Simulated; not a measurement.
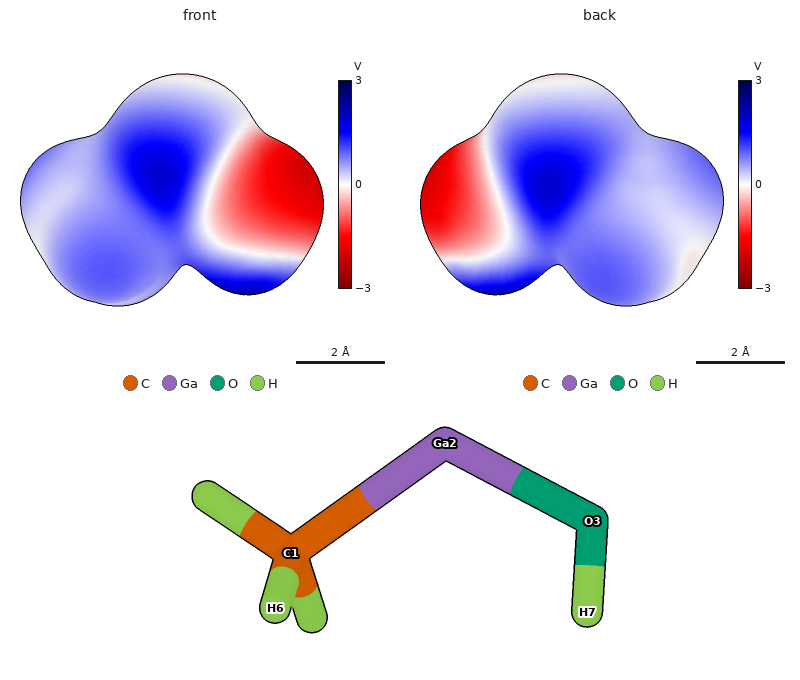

Figure. CH4GaO (SMILES [CH3][Ga][OH]) (doublet). The molecular electrostatic potential painted on the density surface at 0.002 e/bohr³, seen from the front and from behind; the colour scale runs from red (negative) to blue (positive). The bare structure is drawn below in the same view.

Geometry: PBE0-D4/def2-TZVP.

Theory: UKS PBE0-D4/def2-TZVPP.

Input file:

```
crystal:
  periodic: [false, false, false]
  atoms:
    - {symbol: C, position_ang: [-0.826536, 0.551064, -0.249745]}
    - {symbol: Ga, position_ang: [1.056703, 0.055300, -0.742147]}
    - {symbol: O, position_ang: [1.919400, -1.122736, 0.319790]}
    - {symbol: H, position_ang: [-1.428460, -0.361076, -0.251525]}
    - {symbol: H, position_ang: [-1.248469, 1.272482, -0.947014]}
    - {symbol: H, position_ang: [-0.813629, 0.973454, 0.758073]}
    - {symbol: H, position_ang: [1.402191, -1.436488, 1.066868]}
basis:
  gaussian: {orbitals: def2-TZVPP}
magnetization: {spin_polarized: true, initial_magnetization: 1}
hamiltonian: {xc: pbe0, dispersion: d4}
output: {orbitals: {seedname: orbitals}}
```

Run with:

```sh
dft run in.yaml --threads 2 --pin off --events-out ev --progress --plain --max-ram 32768MiB --backend cpu
```

**Where is the surface potential most negative and most positive?**

The most negative region (about −1.9 V, or −44 kcal/mol for a unit charge) lies over O3, the most positive (about +2.0 V, or +46 kcal/mol for a unit charge) over H7. O3 is a likely acceptor of a hydrogen bond.

Run time: the PBE0-D4/def2-TZVPP single point behind this (7 atoms in its input) took 6.5 s of wall time on 2 threads (processor not recorded). The program was a development build.
